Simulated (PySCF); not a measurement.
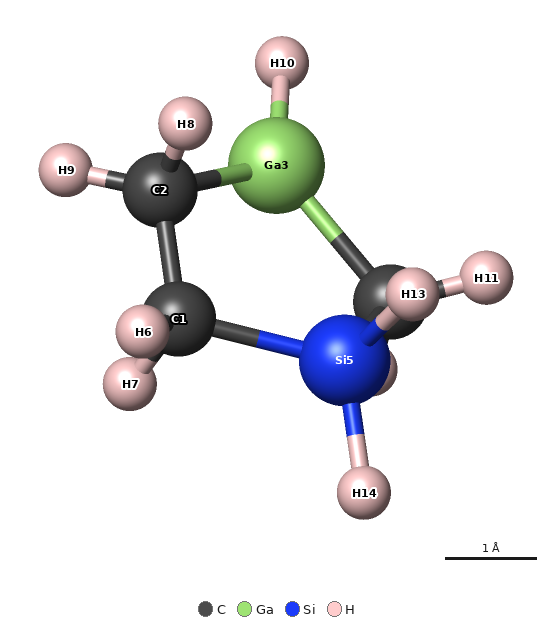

Figure 1. The input geometry (ball-and-stick view, seen at a tilt; atoms are numbered from 1 in the order of the input). Sticks mark near contacts. Bond lengths as drawn: C–C 1.54 Å, C–Ga 1.99 Å, C–H 1.10 to 1.11 Å, C–Si 1.88 to 1.90 Å, Ga–H 1.57 Å and H–Si 1.50 Å.

## Excited-state calculation of C$_{3}$H$_{9}$GaSi

System: C$_{3}$H$_{9}$GaSi, SMILES C1[CH2][GaH][CH2][SiH2]1.
Method: TDDFT PBE0/def2-TZVPD, vertical, gas phase, core orbitals frozen in the response (PySCF 2.14.0).

The geometry comes from this level: PBE0-D3(BJ)/def2-SVP.

What the program printed:
```
coarse grid: 51616 points
cycle   1  E = -2333.4996402216  dE = -2.363e-01  |g| = 8.603e-01  |ddm| = 3.511e+00
cycle   2  E = -2333.3994622035  dE =  1.002e-01  |g| = 1.182e+00  |ddm| = 2.132e+00
cycle   3  E = -2333.6052702244  dE = -2.058e-01  |g| = 4.418e-02  |ddm| = 1.240e+00
cycle   4  E = -2333.6056466635  dE = -3.764e-04  |g| = 2.783e-02  |ddm| = 9.270e-02
cycle   5  E = -2333.6058169058  dE = -1.702e-04  |g| = 7.510e-03  |ddm| = 3.417e-02
cycle   6  E = -2333.6058281022  dE = -1.120e-05  |g| = 1.017e-03  |ddm| = 9.459e-03
cycle   7  E = -2333.6058283694  dE = -2.671e-07  |g| = 4.044e-04  |ddm| = 1.822e-03
final grid: 107192 points
cycle   8  E = -2333.6058575078  dE = -9.702e-08  |g| = 5.532e-04  |ddm| = 1.995e-02
cycle   9  E = -2333.6058574222  dE =  8.555e-08  |g| = 7.921e-04  |ddm| = 1.777e-03
cycle  10  E = -2333.6058575904  dE = -1.682e-07  |g| = 4.392e-05  |ddm| = 6.947e-04
cycle  11  E = -2333.6058575909  dE = -5.184e-10  |g| = 6.606e-06  |ddm| = 6.196e-05
```

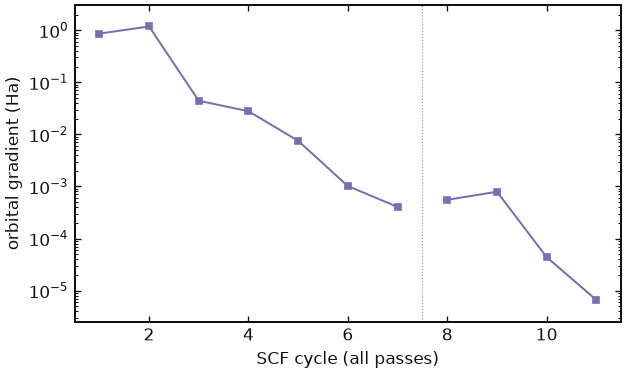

Figure 2. Convergence of the self-consistent field: orbital gradient against the SCF cycle. The dotted line marks the change from a coarse to the final integration grid. The first 7 cycles use a coarse grid, the final grid takes over at cycle 8, and the field converges after 11 cycles in all.

```
converged SCF energy = -2333.6058575909

Static polarisability (au): isotropic 91.082, principal 72.787 92.235 108.225

Singlet excitations
state   eV       nm        f      main configurations
  1   4.4936    275.9   0.00023   H->L 0.99
  2   5.0535    245.3   0.00177   H-1->L 0.97
  3   5.9584    208.1   0.00173   H-2->L 0.97
  4   6.1261    202.4   0.02435   H->L+1 0.97
  5   6.5456    189.4   0.02587   H->L+2 0.88
  6   6.5660    188.8   0.00321   H-3->L 0.90
  7   6.7475    183.7   0.00089   H-1->L+1 0.90
  8   6.9005    179.7   0.02595   H->L+3 0.86
  9   7.0147    176.7   0.00141   H-4->L 0.89
 10   7.0731    175.3   0.08339   H-1->L+2 0.65, H->L+4 0.17

Triplet excitations (Tamm-Dancoff, eV): 4.1984 4.7191 5.8250 5.8551
```

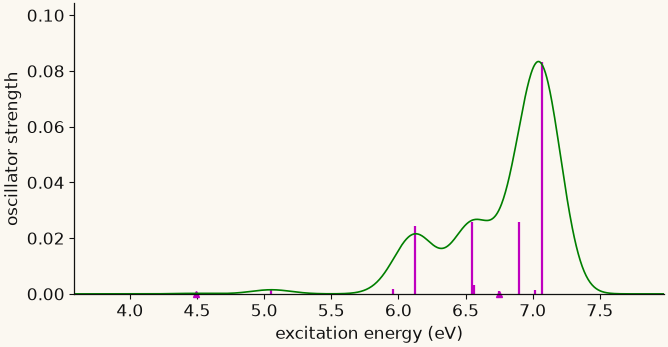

Figure 3. Computed excitations as sticks (degenerate states added up, dark ones marked on the axis), with a Gaussian envelope of 0.35 eV full width at half maximum, scaled to the tallest. Of the 10 states the lowest lies at 4.49 eV (f = 0.000); the strongest line is at 7.07 eV, or 175 nm (f = 0.083).

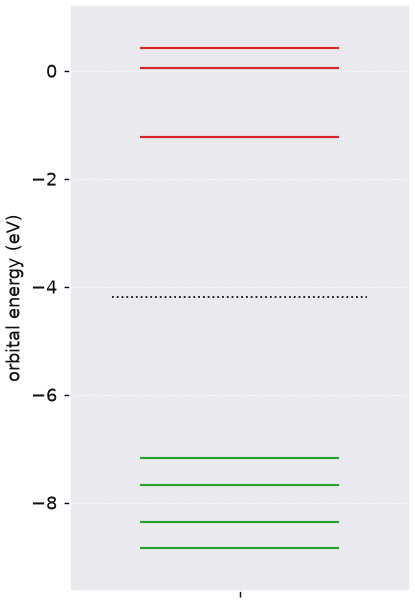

Figure 4. Orbital energies near the frontier; the dotted line parts filled from empty levels, and levels within 0.02 eV of each other stand side by side. Highest filled −7.17 eV, lowest empty −1.23 eV, 5.94 eV apart.

This output came from the following input.

Input file:
```
{"job": {"kind": "uv", "xc": "PBE0", "basis": "def2-TZVPD"}, "charge": 0, "multiplicity": 1}
C      1.039295    -0.214121     0.886940
C      1.098789     1.110174     0.105704
Ga    -0.706549     1.421747    -0.671264
C     -1.584511    -0.354481    -0.487172
Si    -0.119613    -1.431964    -0.006953
H      2.037183    -0.652805     1.058864
H      0.607765    -0.045465     1.890706
H      1.782795     1.015053    -0.759920
H      1.494112     1.948148     0.702391
H     -1.314952     2.718906    -1.312569
H     -2.148264    -0.682158    -1.373368
H     -2.304202    -0.292359     0.350500
H      0.556158    -1.942597    -1.246586
H     -0.451390    -2.611367     0.856713
```

The first line tells a small driver script what to run in PySCF; the rest is the geometry in Å.

Command:
```bash
OMP_NUM_THREADS=1 python <driver script> task.json out
```

Key numbers:

- outcome: converged
- total energy: −2333.605858 hartree
- HOMO: −7.17 eV
- LUMO: −1.23 eV
- dipole moment: 0.85 D
- mean polarisability: 91.08 a.u.
- lowest singlet excitation: 4.49 eV
- hardware: 1 CPU thread, shared host
- wall time: 66 s
- peak memory: 1.1 GiB

Remarks:

Spin–orbit coupling is left out, which matters for the heavy atoms.

Hardware used: one thread of Arm Neoverse V1. The machine was shared with other jobs.
